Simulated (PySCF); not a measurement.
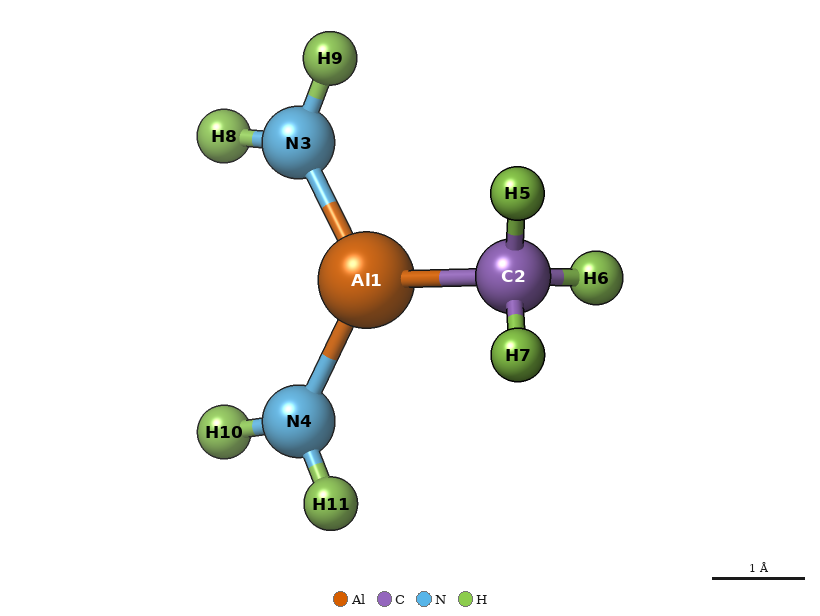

The atoms are numbered. The computed structure is the end point of a PBE0-D4/def2-TZVP optimisation. No frequency run is at hand to confirm it as a minimum.

**What is the geometry at C2?**

C2 has 4 neighbours (Al1 at 1.95, H5 at 1.09, H6 at 1.09, H7 at 1.09 Å); the arrangement is tetrahedral.

**Describe the coordination of atom 3.**

N3 has 3 neighbours (Al1 at 1.77, H8 at 1.01, H9 at 1.01 Å); the arrangement is trigonal planar.

**How are the neighbours of atom 1 arranged?**

Al1 has 3 neighbours (C2 at 1.95, N3 at 1.77, N4 at 1.77 Å); the arrangement is trigonal planar.

Timing: a run of the PBE0-D4/def2-TZVP relaxation behind this (11 atoms in its input) took 77 s on 4 threads of Arm Neoverse V1. The host was shared, so the time is rough.
